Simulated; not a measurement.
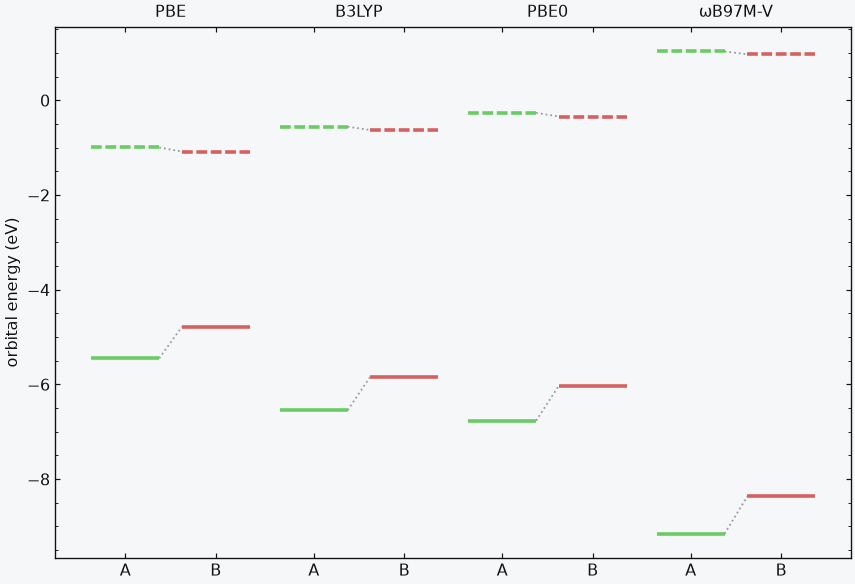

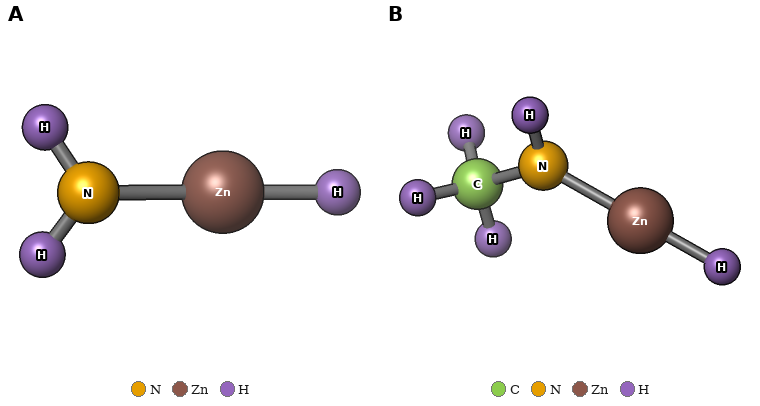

One change: A, ZnNH₃ (SMILES [NH2][ZnH]), becomes B, CH₅NZn (SMILES C[NH][ZnH]). H on N is replaced by CH₃. HOMO (solid) and LUMO (dashed) computed in def2-TZVPP at PBE0-D4/def2-TZVP geometries, both minima by their frequencies, gas phase. Empty levels above zero depend strongly on the basis.

Question: What does the change do to HOMO and LUMO?

Answer: PBE: the HOMO rises by 0.66 eV, the LUMO falls by 0.09 eV, and the separation goes from 4.45 to 3.70 eV. B3LYP: the HOMO rises by 0.71 eV, the LUMO falls by 0.07 eV, and the separation goes from 5.99 to 5.21 eV. PBE0: the HOMO rises by 0.74 eV, the LUMO falls by 0.08 eV, and the separation goes from 6.50 to 5.68 eV. ωB97M-V: the HOMO rises by 0.79 eV, the LUMO falls by 0.06 eV, and the separation goes from 10.18 to 9.34 eV.

Question: Do the functionals agree on the effect?

Answer: They agree on the direction for both levels; the HOMO shift lies between 0.66 and 0.79 eV and the LUMO shift between −0.09 and −0.06 eV, while the separations themselves differ by up to 5.7 eV between functionals.
